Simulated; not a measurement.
# LaN (zincblende): the equilibrium volume

Aim: the volume at which the pressure of LaN (zincblende) vanishes. The cell was built by placing the elements on the sites of a structure type; the runs don't test whether it is the stable form.

Computed with an electronic-structure code (DFT PBEsol, scalar-relativistic, plane waves, PAW, unless a step's input says otherwise).

## Step 1: Starting point

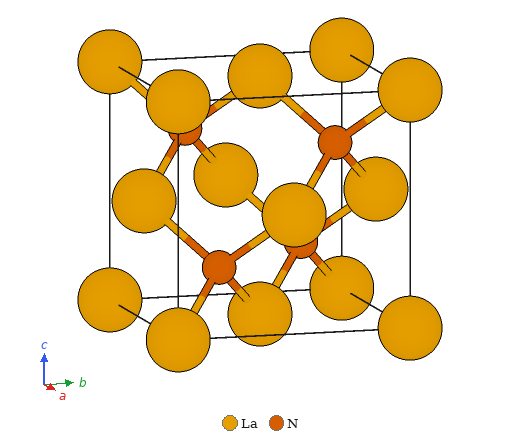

The starting structure, seen slightly off an axis (lanthanum amber, nitrogen orange). Atoms on the faces are drawn again on the opposite ones. The cell drawn here is the conventional one.

Structure file:

```cif
data_structure
_symmetry_space_group_name_H-M 'P 1'
_symmetry_Int_Tables_number 1
_cell_length_a 3.9910
_cell_length_b 3.9910
_cell_length_c 3.9910
_cell_angle_alpha 60.000
_cell_angle_beta 60.000
_cell_angle_gamma 60.000
_cell_volume 44.95
loop_
_atom_site_label
_atom_site_type_symbol
_atom_site_fract_x
_atom_site_fract_y
_atom_site_fract_z
_atom_site_occupancy
La1 La 0.00000 0.00000 0.00000 1
N1 N 0.25000 0.25000 0.25000 1
```

## Step 2: At the starting volume

The input, input.yaml:

```yaml
crystal:
  lattice:
    - [0.0, 2.822086309, 2.822086309]
    - [2.822086309, 0.0, 2.822086309]
    - [2.822086309, 2.822086309, 0.0]
  atoms:
    - { symbol: La, position: [0.0, 0.0, 0.0] }
    - { symbol: "N", position: [0.25, 0.25, 0.25] }
basis:
  ecutwfc: 420
  ecutrho_ratio: 4
kpoints:
  mp_grid: { grid: [10, 10, 10] }
hamiltonian:
  xc: pbesol
scf:
  occupations: { method: gaussian, width: 0.05 }
output:
  forces: true
  stress: true
  eigenvalues: true
```

Command:

```sh
$ dft run input.yaml --threads 4 --pin off --max-ram 8192MiB --backend cpu --events-out ev --progress --plain --runs-dir out
```

The program printed:

```text
Warning: RAYON_NUM_THREADS=4 ignored (pool sized by the plan → 4); use --threads N
Engine: dft, x86_64-unknown-linux-gnu
Pseudopotentials: kind: paw
Pseudopotential: La, paw, valence charge 11, recommended cutoff 420 eV (normal), La.paw
Pseudopotential: N, paw, valence charge 5, recommended cutoff 420 eV (normal), N.paw
Functional definition: PBEsol
  exchange = pbesol_x
  correlation = pbesol_c
Crystal: 2 atoms, lattice volume = 44.951 Å³
Basis set: ecut = 420 eV, 893 PW (Γ), exchange–correlation on 54×54×54 points (8 copies of the dense FFT grid, shifted against one another)
Bands: 12, of which v1, the nominal top of the filled ones, is band 8 counted from 1 (7 counted from 0)
Symmetry: 24 space group operations
Space group: F-43m (ITA 216), of the structure as read, at distance tolerance 3.6e-5 Å
k-points: 47 of 1000 (time reversal used)
Non-local potential: La, projectors of the file, l = 0: 3, l = 1: 2, l = 2: 2, l = 3: 3
Non-local potential: N, projectors of the file, l = 0: 2, l = 1: 2, l = 2: 1
PAW form: soft (Blöchl's): semilocal exchange-correlation on the pseudo side does not see the compensation charge
PAW frozen core: La, regenerated for the run's functional, and the local potential with it (the file was generated under x = pbe(κ = 0.804, μ = 0.2195149727645171), c = pbe(β = 0.06672455060314922))
PAW frozen core: N, regenerated for the run's functional, and the local potential with it (the file was generated under x = pbe(κ = 0.804, μ = 0.2195149727645171), c = pbe(β = 0.06672455060314922))
PAW one-centre angular grid: La, 590 points (default); XC on 64 Gauss nodes
PAW one-centre angular grid: N, 110 points (default); XC on 64 Gauss nodes
Initial density: superposition of atomic densities (neutral atoms: chi_scale 0, normalization atom), corrected by the library's trained network
Initial wavefunctions: pseudopotential atomic-orbital guess
Functional: x = pbesol(κ = 0.804, μ = 0.12345679012345678), c = pbesol(β = 0.046)
SCF iter   1: F=—  HF=-6542.292358 eV  |F-HF|=—  |Δ(HF+E_count)|=         —  Δρ=8.86e-3  dr2=3.82e-2  ethr=1.77e-3  ⟨swp⟩=4.1  Hψ=2750  notcnv=0
preconditioner: auto → none  [insulator: Δε(μ)=0.930 eV  Ē_g=11.624 eV  σ=0.050 eV  W_gap=1.00  n_scr=14 (ndim 8)  ℏωp=20.7 eV  f_vac=0.000  D(μ)=0.00/eV (n_scr^D=0)  ε∞_Penn≈4.2]
SCF iter   2: F=—  HF=-6542.296464 eV  |F-HF|=—  |Δ(HF+E_count)|=   4.11e-3  Δρ=9.72e-3  dr2=5.78e-2  ethr=2.39e-4  ⟨swp⟩=2.1  Hψ=1310  notcnv=0
SCF iter   3: F=—  HF=-6542.285468 eV  |F-HF|=—  |Δ(HF+E_count)|=   1.10e-2  Δρ=1.46e-3  dr2=1.17e-3  ethr=2.39e-4  ⟨swp⟩=2.0  Hψ=925  notcnv=0
SCF iter   4: F=—  HF=-6542.285471 eV  |F-HF|=—  |Δ(HF+E_count)|=   3.27e-6  Δρ=3.34e-4  dr2=2.14e-5  ethr=7.32e-6  ⟨swp⟩=2.0  Hψ=1004  notcnv=0
SCF iter   5: F=—  HF=-6542.285507 eV  |F-HF|=—  |Δ(HF+E_count)|=   3.57e-5  Δρ=3.81e-5  dr2=3.19e-7  ethr=1.33e-7  ⟨swp⟩=2.6  Hψ=833  notcnv=0
SCF iter   6: F=-6542.285508 eV  HF=-6542.285508 eV  |F-HF|=1.42e-8  |Δ(HF+E_count)|=   4.84e-7  Δρ=7.47e-6  dr2=1.11e-8  ethr=6.25e-10  ⟨swp⟩=6.8  Hψ=2808  notcnv=0
SCF 1 converged in 6 iterations: F = -6542.285508 eV  dr2 = 1.11e-8
SCF converged after 6 iterations
Free energy (F): -6542.285508 eV
Harris-Foulkes:  -6542.285508 eV  (|F-HF|=1.42e-8)
Internal energy: -6542.285508 eV  (E = F + TS)
E sigma→0 (E₀):  -6542.285508 eV
Fermi energy:    9.338972 eV
--- Per-component energies (eV) ---
  E_band       = -37.570869
  E_kinetic    = 320.531972
  E_local      = -587.791789  (includes V_loc(G=0)·N_el)
  E_nonlocal   = 143.277170
  E_hartree    = 196.692304
  E_xc         = -197.850616
  E_vxc        = -223.168658  (∫ρ·V_xc dr)
  E_paw        = -5450.928496  (= ΣΔE_a)
  E_vpaw       = -83.803718  (= ΣTr[D̂ρ^β])
  E_aug_tail   = 0.000086  (compensation charges beyond the density's cutoff)
  E_ewald      = -966.413747
  E_core_change = 0.197608  (= ΣΔE_core)
  E_smearing   = -0.000000  (= −TS)
  E_closure    = 0.000000  (closes the sum)
  Σ components = -6542.285508   (vs F -6542.285508, Δ=0.00e0)
--- Forces (eV/Å), atoms counted from 1 ---
  atom   1  La     0.00000000     0.00000000     0.00000000
  atom   2  N     -0.00000000     0.00000000     0.00000000
  max |Σ_I F_I| component: 3.70e-16 eV/Å
--- Stress (GPa, compression-positive) ---
       -4.380508       0.000000      -0.000000
       -0.000000      -4.380508       0.000000
       -0.000000       0.000000      -4.380508
  P = ⅓ Tr σ = -4.3805 GPa (-43.805 kbar)
--- Band table (eV; the first three rows and the last of 47) ---
  k-point 0: bands = ["-22.0687", "-5.4262", "-5.4262", "-5.4262", "-2.6772", "6.9278", "6.9278", "6.9278", "9.8592", "12.5308", "12.5308", "12.5308"]
  k-point 1: bands = ["-22.0566", "-5.6549", "-5.4421", "-5.4421", "-2.4862", "6.8858", "6.9932", "6.9932", "10.1926", "12.4988", "12.4988", "12.5030"]
  k-point 2: bands = ["-22.0247", "-6.1421", "-5.4834", "-5.4834", "-2.1137", "6.9531", "7.1552", "7.1552", "10.8532", "12.4262", "12.4262", "12.4625"]
  k-point 46: bands = ["-21.8963", "-7.0398", "-6.0651", "-5.8626", "-1.0541", "7.1783", "7.9752", "8.6220", "11.0493", "12.0735", "12.5922", "12.6941"]
```

It took 2.1 s on 4 threads of Intel Xeon at 2.70GHz, shared host; peak memory 0.38 GiB.

This gives: volume 22.476 Å³/atom, pressure -4.38 GPa, gap on the mesh 1.04 eV.

## Step 3: Stepping to 21.819 Å³/atom

input.yaml: that of step 2 with these lines changed.

```diff
@@ -2,5 +2,5 @@
   lattice:
-    - [0.0, 2.822086309, 2.822086309]
-    - [2.822086309, 0.0, 2.822086309]
-    - [2.822086309, 2.822086309, 0.0]
+    - [0.0, 2.7943429701, 2.7943429701]
+    - [2.7943429701, 0.0, 2.7943429701]
+    - [2.7943429701, 2.7943429701, 0.0]
   atoms:
```

Command:

```sh
$ dft run input.yaml --threads 4 --pin off --max-ram 8192MiB --backend cpu --events-out ev --progress --plain --runs-dir out
```

The program printed:

```text
Warning: RAYON_NUM_THREADS=4 ignored (pool sized by the plan → 4); use --threads N
[... 7 set-up lines as earlier in the session ...]
Crystal: 2 atoms, lattice volume = 43.638 Å³
Basis set: ecut = 420 eV, 869 PW (Γ), exchange–correlation on 54×54×54 points (8 copies of the dense FFT grid, shifted against one another)
Bands: 12, of which v1, the nominal top of the filled ones, is band 8 counted from 1 (7 counted from 0)
[... 1 set-up line as earlier in the session ...]
Space group: F-43m (ITA 216), of the structure as read, at distance tolerance 3.5e-5 Å
k-points: 47 of 1000 (time reversal used)
[... 10 set-up lines as earlier in the session ...]
SCF iter   1: F=—  HF=-6542.318758 eV  |F-HF|=—  |Δ(HF+E_count)|=         —  Δρ=8.93e-3  dr2=3.77e-2  ethr=1.77e-3  ⟨swp⟩=4.0  Hψ=2743  notcnv=0
preconditioner: auto → none  [insulator: Δε(μ)=0.942 eV  Ē_g=11.694 eV  σ=0.050 eV  W_gap=1.00  n_scr=14 (ndim 8)  ℏωp=21.0 eV  f_vac=0.000  D(μ)=0.00/eV (n_scr^D=0)  ε∞_Penn≈4.2]
SCF iter   2: F=—  HF=-6542.322169 eV  |F-HF|=—  |Δ(HF+E_count)|=   3.41e-3  Δρ=9.57e-3  dr2=5.37e-2  ethr=2.36e-4  ⟨swp⟩=2.1  Hψ=1296  notcnv=0
SCF iter   3: F=—  HF=-6542.311748 eV  |F-HF|=—  |Δ(HF+E_count)|=   1.04e-2  Δρ=1.31e-3  dr2=7.86e-4  ethr=2.36e-4  ⟨swp⟩=2.0  Hψ=927  notcnv=0
SCF iter   4: F=—  HF=-6542.311827 eV  |F-HF|=—  |Δ(HF+E_count)|=   7.84e-5  Δρ=3.44e-4  dr2=2.24e-5  ethr=4.91e-6  ⟨swp⟩=2.0  Hψ=998  notcnv=0
SCF iter   5: F=—  HF=-6542.311863 eV  |F-HF|=—  |Δ(HF+E_count)|=   3.62e-5  Δρ=3.12e-5  dr2=2.24e-7  ethr=1.40e-7  ⟨swp⟩=2.5  Hψ=819  notcnv=0
SCF iter   6: F=-6542.311863 eV  HF=-6542.311863 eV  |F-HF|=1.56e-8  |Δ(HF+E_count)|=   3.73e-7  Δρ=7.06e-6  dr2=1.14e-8  ethr=6.25e-10  ⟨swp⟩=6.7  Hψ=2754  notcnv=0
SCF 1 converged in 6 iterations: F = -6542.311863 eV  dr2 = 1.14e-8
SCF converged after 6 iterations
Free energy (F): -6542.311863 eV
Harris-Foulkes:  -6542.311863 eV  (|F-HF|=1.56e-8)
Internal energy: -6542.311863 eV  (E = F + TS)
E sigma→0 (E₀):  -6542.311863 eV
Fermi energy:    9.721135 eV
--- Per-component energies (eV) ---
  E_band       = -31.557964
  E_kinetic    = 321.948994
  E_local      = -575.753397  (includes V_loc(G=0)·N_el)
  E_nonlocal   = 143.389183
  E_hartree    = 193.271834
  E_xc         = -198.335962
  E_vxc        = -223.812318  (∫ρ·V_xc dr)
  E_paw        = -5451.021528  (= ΣΔE_a)
  E_vpaw       = -83.873365  (= ΣTr[D̂ρ^β])
  E_aug_tail   = 0.000087  (compensation charges beyond the density's cutoff)
  E_ewald      = -976.008684
  E_core_change = 0.197608  (= ΣΔE_core)
  E_smearing   = -0.000000  (= −TS)
  E_closure    = -0.000000  (closes the sum)
  Σ components = -6542.311863   (vs F -6542.311863, Δ=0.00e0)
--- Forces (eV/Å), atoms counted from 1 ---
  atom   1  La     0.00000000     0.00000000     0.00000000
  atom   2  N     -0.00000000     0.00000000    -0.00000000
  max |Σ_I F_I| component: 4.02e-16 eV/Å
--- Stress (GPa, compression-positive) ---
       -2.006922       0.000000      -0.000000
       -0.000000      -2.006922       0.000000
       -0.000000       0.000000      -2.006922
  P = ⅓ Tr σ = -2.0069 GPa (-20.069 kbar)
--- Band table (eV; the first three rows and the last of 47) ---
  k-point 0: bands = ["-21.6313", "-4.9619", "-4.9619", "-4.9619", "-2.3613", "7.1937", "7.1937", "7.1937", "10.2485", "12.9851", "12.9851", "12.9851"]
  k-point 1: bands = ["-21.6175", "-5.2234", "-4.9796", "-4.9796", "-2.1439", "7.1594", "7.2626", "7.2626", "10.5859", "12.9467", "12.9467", "12.9549"]
  k-point 2: bands = ["-21.5809", "-5.7653", "-5.0254", "-5.0254", "-1.7360", "7.2495", "7.4328", "7.4328", "11.2543", "12.8618", "12.8618", "12.9116"]
  k-point 46: bands = ["-21.4336", "-6.7461", "-5.6672", "-5.4464", "-0.5975", "7.4823", "8.3127", "8.9597", "11.4802", "12.4794", "13.0537", "13.1604"]
```

It took 1.5 s on 4 threads of Intel Xeon at 2.70GHz, shared host; peak memory 0.38 GiB.

This gives: volume 21.819 Å³/atom, pressure -2.01 GPa, gap on the mesh 1.06 eV.

## Step 4: Stepping to 21.338 Å³/atom

input.yaml: that of step 3 with these lines changed.

```diff
@@ -2,5 +2,5 @@
   lattice:
-    - [0.0, 2.7943429701, 2.7943429701]
-    - [2.7943429701, 0.0, 2.7943429701]
-    - [2.7943429701, 2.7943429701, 0.0]
+    - [0.0, 2.7736459239, 2.7736459239]
+    - [2.7736459239, 0.0, 2.7736459239]
+    - [2.7736459239, 2.7736459239, 0.0]
   atoms:
```

Command:

```sh
$ dft run input.yaml --threads 4 --pin off --max-ram 8192MiB --backend cpu --events-out ev --progress --plain --runs-dir out
```

The program printed:

```text
Warning: RAYON_NUM_THREADS=4 ignored (pool sized by the plan → 4); use --threads N
[... 7 set-up lines as earlier in the session ...]
Crystal: 2 atoms, lattice volume = 42.676 Å³
Basis set: ecut = 420 eV, 869 PW (Γ), exchange–correlation on 54×54×54 points (8 copies of the dense FFT grid, shifted against one another)
Bands: 12, of which v1, the nominal top of the filled ones, is band 8 counted from 1 (7 counted from 0)
[... 2 set-up lines as earlier in the session ...]
k-points: 47 of 1000 (time reversal used)
[... 10 set-up lines as earlier in the session ...]
SCF iter   1: F=—  HF=-6542.324900 eV  |F-HF|=—  |Δ(HF+E_count)|=         —  Δρ=8.89e-3  dr2=3.64e-2  ethr=1.77e-3  ⟨swp⟩=4.0  Hψ=2724  notcnv=0
preconditioner: auto → none  [insulator: Δε(μ)=0.949 eV  Ē_g=11.748 eV  σ=0.050 eV  W_gap=1.00  n_scr=14 (ndim 8)  ℏωp=21.3 eV  f_vac=0.000  D(μ)=0.00/eV (n_scr^D=0)  ε∞_Penn≈4.3]
SCF iter   2: F=—  HF=-6542.327722 eV  |F-HF|=—  |Δ(HF+E_count)|=   2.82e-3  Δρ=9.32e-3  dr2=4.93e-2  ethr=2.27e-4  ⟨swp⟩=2.4  Hψ=1309  notcnv=0
SCF iter   3: F=—  HF=-6542.318001 eV  |F-HF|=—  |Δ(HF+E_count)|=   9.72e-3  Δρ=1.21e-3  dr2=5.42e-4  ethr=2.27e-4  ⟨swp⟩=2.0  Hψ=923  notcnv=0
SCF iter   4: F=—  HF=-6542.318129 eV  |F-HF|=—  |Δ(HF+E_count)|=   1.28e-4  Δρ=3.51e-4  dr2=2.31e-5  ethr=3.39e-6  ⟨swp⟩=2.0  Hψ=954  notcnv=0
SCF iter   5: F=—  HF=-6542.318166 eV  |F-HF|=—  |Δ(HF+E_count)|=   3.66e-5  Δρ=2.76e-5  dr2=1.88e-7  ethr=1.45e-7  ⟨swp⟩=2.4  Hψ=811  notcnv=0
SCF iter   6: F=-6542.318166 eV  HF=-6542.318166 eV  |F-HF|=1.66e-8  |Δ(HF+E_count)|=   3.01e-7  Δρ=7.02e-6  dr2=1.23e-8  ethr=6.25e-10  ⟨swp⟩=6.8  Hψ=2797  notcnv=0
SCF 1 converged in 6 iterations: F = -6542.318166 eV  dr2 = 1.23e-8
SCF converged after 6 iterations
Free energy (F): -6542.318166 eV
Harris-Foulkes:  -6542.318166 eV  (|F-HF|=1.66e-8)
Internal energy: -6542.318166 eV  (E = F + TS)
E sigma→0 (E₀):  -6542.318166 eV
Fermi energy:    10.016399 eV
--- Per-component energies (eV) ---
  E_band       = -26.951199
  E_kinetic    = 323.047113
  E_local      = -566.654711  (includes V_loc(G=0)·N_el)
  E_nonlocal   = 143.482231
  E_hartree    = 190.704242
  E_xc         = -198.707288
  E_vxc        = -224.304736  (∫ρ·V_xc dr)
  E_paw        = -5451.095752  (= ΣΔE_a)
  E_vpaw       = -83.928750  (= ΣTr[D̂ρ^β])
  E_aug_tail   = 0.000087  (compensation charges beyond the density's cutoff)
  E_ewald      = -983.291696
  E_core_change = 0.197608  (= ΣΔE_core)
  E_smearing   = -0.000000  (= −TS)
  E_closure    = 0.000000  (closes the sum)
  Σ components = -6542.318166   (vs F -6542.318166, Δ=0.00e0)
--- Forces (eV/Å), atoms counted from 1 ---
  atom   1  La     0.00000000     0.00000000     0.00000000
  atom   2  N     -0.00000000     0.00000000     0.00000000
  max |Σ_I F_I| component: 3.70e-16 eV/Å
--- Stress (GPa, compression-positive) ---
       -0.040351      -0.000000      -0.000000
       -0.000000      -0.040351       0.000000
       -0.000000       0.000000      -0.040351
  P = ⅓ Tr σ = -0.0404 GPa (-0.404 kbar)
--- Band table (eV; the first three rows and the last of 47) ---
  k-point 0: bands = ["-21.2992", "-4.6067", "-4.6067", "-4.6067", "-2.1154", "7.3981", "7.3981", "7.3981", "10.5477", "13.3321", "13.3321", "13.3321"]
  k-point 1: bands = ["-21.2839", "-4.8955", "-4.6259", "-4.6259", "-1.8761", "7.3704", "7.4697", "7.4697", "10.8881", "13.2884", "13.2884", "13.3000"]
  k-point 2: bands = ["-21.2435", "-5.4808", "-4.6753", "-4.6753", "-1.4409", "7.4788", "7.6468", "7.6468", "11.5623", "13.1939", "13.1940", "13.2546"]
  k-point 46: bands = ["-21.0803", "-6.5266", "-5.3657", "-5.1303", "-0.2420", "7.7174", "8.5743", "9.2193", "11.8149", "12.7900", "13.4065", "13.5167"]
```

Run time: 1.8 s. Hardware: 4 threads of Intel Xeon at 2.70GHz, shared host; peak memory 0.38 GiB.

In short: volume 21.338 Å³/atom, pressure -0.04 GPa, mesh gap 1.07 eV.

## Step 5: The volume search in one table

```tsv
step	level	mesh	relaxed	volume (Å³/atom)	pressure (GPa)
2	PBEsol	10×10×10	nothing	22.476	-4.38
3	PBEsol	10×10×10	nothing	21.819	-2.01
4	PBEsol	10×10×10	nothing	21.338	-0.04
```

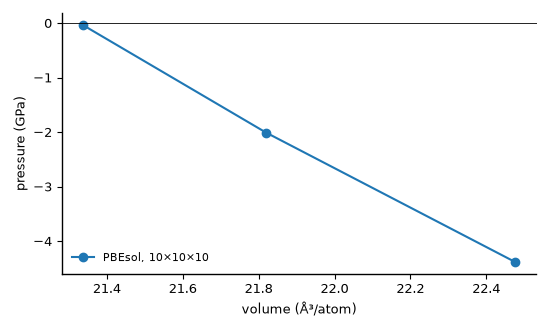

Pressure against volume, run by run.

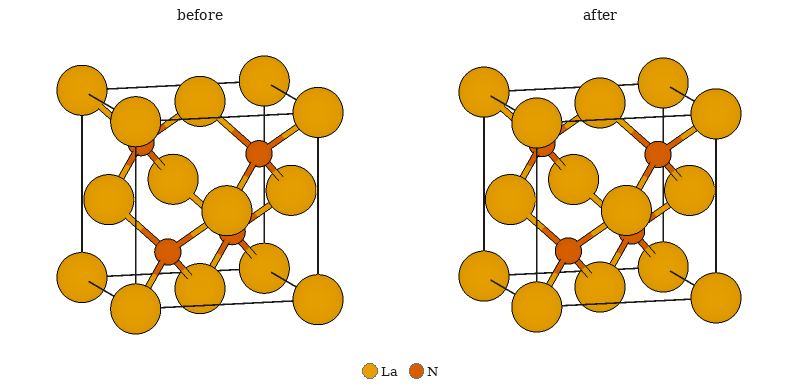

The structure before (left) and after (right), at one scale. Drawn in the start's conventional cell.

The cell before and after:

| cell as typed | before | after | change |
| --- | --- | --- | --- |
| a (Å) | 3.991 | 3.923 | -1.7 % |
| b (Å) | 3.991 | 3.923 | -1.7 % |
| c (Å) | 3.991 | 3.923 | -1.7 % |
| volume (Å³/atom) | 22.476 | 21.338 | -5.1 % |
| shortest distance (Å) | 2.444 | 2.402 | -1.7 % |
| space group | F-43m | F-43m | same |

## Step 6: Outcome

```
         quantity                                                                      value
           volume                                                             21.338 Å³/atom
         pressure                                                                  -0.04 GPa
conventional cell  a = 5.547 Å, b = 5.547 Å, c = 5.547 Å, α = 90.00°, β = 90.00°, γ = 90.00°
  gap on the mesh                                                                    1.07 eV
```

**Reading.** Over the 3 runs shown the cell moved from 22.48 to 21.34 Å³/atom, a change of -5.1 %, where the pressure is zero within 0.04 GPa.

These are semilocal Kohn-Sham gaps, which aren't the measured quantity. Such gaps usually fall short of the measured ones. Spin-orbit coupling is left out, though the cell holds La; it can move the gap.
